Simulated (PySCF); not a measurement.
## NMR shielding calculation of C₆H₉GaOS

- system: C₆H₉GaOS
- method: GIAO PBE0/pcSseg-1 NMR shielding, non-relativistic, gas phase (PySCF 2.14.0)

The geometry comes from this level: GFN2-xTB. Figures and captions count atoms from 1; the log counts them from 0 in places.

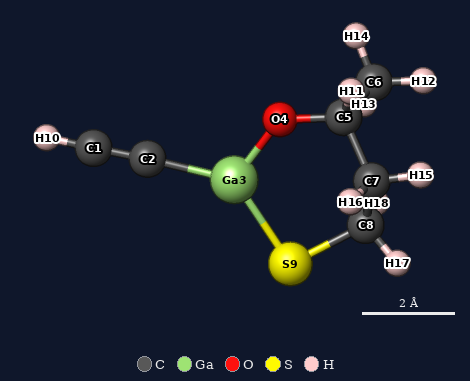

*The input geometry (ball-and-stick view, seen on its broad side; atoms are numbered from 1 in the order of the input). Sticks mark near contacts.*

Bond lengths as drawn: C–C 1.21 to 1.54 Å, C–Ga 1.95 Å, C–H 1.06 to 1.10 Å, C–O 1.41 Å, C–S 1.86 Å, Ga–O 1.75 Å and Ga–S 2.24 Å.

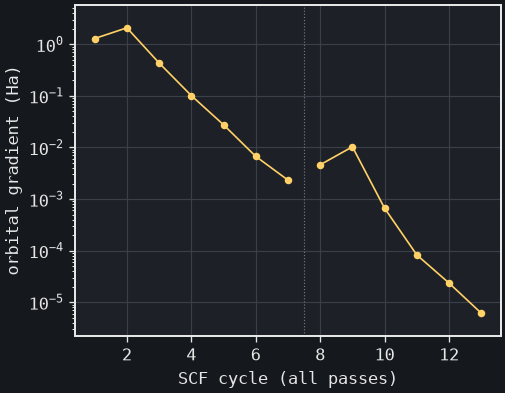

*Convergence of the self-consistent field: orbital gradient against the SCF cycle. The dotted line marks the change from a coarse to the final integration grid.*

The first 7 cycles use a coarse grid, the final grid takes over at cycle 8, and the field converges after 13 cycles in all.

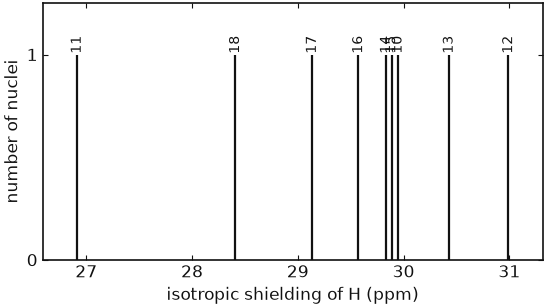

*Isotropic shieldings of the hydrogen nuclei in this fixed geometry, labelled by atom number; shielding grows to the right, so chemical shift grows to the left.*

The least shielded is H11 (26.9 ppm), the most shielded H12 (31.0 ppm).

The input that produced these results follows, with the program's output.

Input:
```
{"job": {"xc": "PBE0", "basis": "pcSseg-1", "kind": "nmr", "pop": false}, "charge": 0, "multiplicity": 1}
C      4.706852    -0.537164     0.392922
C      3.516292    -0.586499     0.212618
Ga     1.592068    -0.746208    -0.087436
O      0.749797     0.792228    -0.087969
C     -0.623863     1.065606    -0.242710
C     -1.247926     1.369074     1.118602
C     -1.366831    -0.058519    -0.991531
C     -1.367879    -1.418945    -0.300707
S      0.177961    -2.426561    -0.504350
H      5.747739    -0.471035     0.552321
H     -0.697632     1.972038    -0.865110
H     -2.311654     1.568361     1.015656
H     -1.097147     0.531420     1.799071
H     -0.760449     2.239836     1.549366
H     -2.405534     0.257346    -1.119868
H     -0.916202    -0.161690    -1.984801
H     -2.133260    -2.055332    -0.744245
H     -1.571090    -1.327639     0.765671
```

The first line tells a small driver script what to run in PySCF; the rest is the geometry in Å.

Launch command:
```bash
OMP_NUM_THREADS=1 python <driver script> task.json out
```

Log:
```
coarse grid: 72240 points
cycle   1  E = -2631.0956793424  dE =  5.560e-01  |g| = 1.293e+00  |ddm| = 4.157e+00
cycle   2  E = -2630.5963819336  dE =  4.993e-01  |g| = 2.085e+00  |ddm| = 2.343e+00
cycle   3  E = -2631.2746437145  dE = -6.783e-01  |g| = 4.341e-01  |ddm| = 1.785e+00
cycle   4  E = -2631.3108848877  dE = -3.624e-02  |g| = 1.012e-01  |ddm| = 4.078e-01
cycle   5  E = -2631.3122303818  dE = -1.345e-03  |g| = 2.753e-02  |ddm| = 1.077e-01
cycle   6  E = -2631.3123753776  dE = -1.450e-04  |g| = 6.712e-03  |ddm| = 3.045e-02
cycle   7  E = -2631.3123848285  dE = -9.451e-06  |g| = 2.330e-03  |ddm| = 6.099e-03
final grid: 151840 points
cycle   8  E = -2631.3124253424  dE =  3.917e-06  |g| = 4.614e-03  |ddm| = 6.011e-03
cycle   9  E = -2631.3124037293  dE =  2.161e-05  |g| = 1.029e-02  |ddm| = 1.024e-02
cycle  10  E = -2631.3124307395  dE = -2.701e-05  |g| = 6.621e-04  |ddm| = 6.856e-03
cycle  11  E = -2631.3124308444  dE = -1.049e-07  |g| = 8.249e-05  |ddm| = 6.134e-04
cycle  12  E = -2631.3124308457  dE = -1.366e-09  |g| = 2.348e-05  |ddm| = 8.025e-05
cycle  13  E = -2631.3124308458  dE = -1.028e-10  |g| = 6.130e-06  |ddm| = 2.197e-05
converged SCF energy = -2631.3124308458

GIAO shielding tensors (ppm)
atom      isotropic    diamagn.    paramagn.     s11        s22        s33       span
  0 C       85.254     259.812    -174.558     -4.060     -2.303    262.126    266.186
  1 C       97.936     261.971    -164.034      1.432      2.473    289.904    288.472
  2 Ga    1419.601    2640.568   -1220.967   1324.916   1345.760   1588.128    263.212
  3 O      175.912     402.959    -227.047     33.747    199.480    294.508    260.761
  4 C      109.725     238.885    -129.160     86.947     92.336    149.892     62.945
  5 C      160.806     248.719     -87.913    138.025    155.889    188.506     50.482
  6 C      143.110     250.527    -107.417    130.604    139.240    159.485     28.881
  7 C      161.081     249.215     -88.134    143.257    162.057    177.929     34.672
  8 S      519.086    1056.378    -537.291    436.876    530.248    590.135    153.259
  9 H       29.947      32.451      -2.504     24.392     24.443     41.005     16.612
 10 H       26.913      29.736      -2.823     23.623     25.108     32.008      8.384
 11 H       30.992      29.622       1.370     26.317     28.231     38.427     12.109
 12 H       30.430      31.035      -0.604     27.136     31.120     33.034      5.898
 13 H       29.837      29.225       0.611     25.992     27.580     35.938      9.947
 14 H       29.887      30.950      -1.063     25.829     27.823     36.009     10.180
 15 H       29.574      31.167      -1.594     26.364     28.544     33.813      7.450
 16 H       29.136      29.336      -0.200     22.322     27.656     37.431     15.109
 17 H       28.410      31.049      -2.639     24.378     26.734     34.117      9.739
```

Summary:

- outcome: converged
- total energy: −2631.312431 hartree
- HOMO: −7.15 eV
- LUMO: −1.13 eV
- dipole moment: 1.48 D
- isotropic shielding, C: 85.3 to 161.1 ppm
- isotropic shielding, Ga: 1419.6 ppm
- isotropic shielding, O: 175.9 ppm
- isotropic shielding, S: 519.1 ppm
- isotropic shielding, H: 26.9 to 31.0 ppm
- hardware: 1 CPU thread, shared host
- wall time: 39 s
- peak memory: 1.1 GiB

Notes:

Spin–orbit coupling is left out, which matters for the heavy atoms.

Hardware: one thread of AMD EPYC 7B13. The machine was shared with other jobs.
